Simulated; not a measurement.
```
CELL_PARAMETERS angstrom
3.47285 0.00000 0.00000
0.00000 3.47285 0.00000
0.00000 0.00000 3.47285
ATOMIC_POSITIONS crystal
Yb 0.50000 0.50000 0.50000
Ag 0.00000 0.00000 0.00000
```

Space group Pm-3m; built by placing these elements on a known structure type; computed pressure about 13 GPa in this cell; computed without spin polarisation; Hubbard U of 6.52 eV on Yb f only.

All numbers below come from DFT, PAW plane waves, PBE+U.

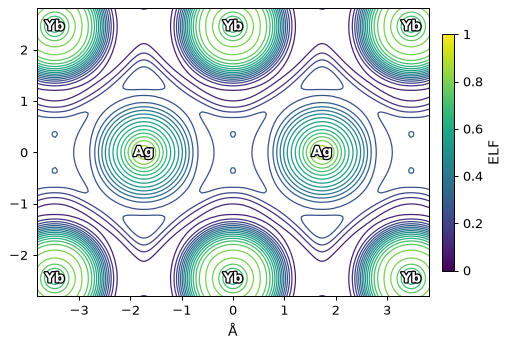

YbAg. Electron localisation function on the (11̄0) plane of the conventional cell.

Core electrons are frozen (PAW), and the valence fields are smoothed inside the atomic spheres.

### What does the map show?

The section cuts through Yb and Ag sites.
Yb–Ag (3.01 Å): the ELF is about 0.15 at the midpoint; no shared electron pair shows on this line.
The features right at Yb and Ag lie inside the PAW spheres, where the map follows smoothed inner orbitals and isn't to be read closely.

### Which way does charge flow, and how much by Bader's partition?

Electrons move from Yb towards Ag. Bader charges: Yb +1.08 and Ag −1.08 e.

Cost: the run behind this (2 atoms in its input) took 9 s (wall time) on 2 threads of Intel Xeon Platinum 8259CL (Skylake/Cascade Lake). Launch command: `dft run input.yaml --threads 2 --pin off --max-ram 3584MiB --backend cpu --events-out ev --progress --plain --runs-dir out`. The host was shared, and the program was a development build.
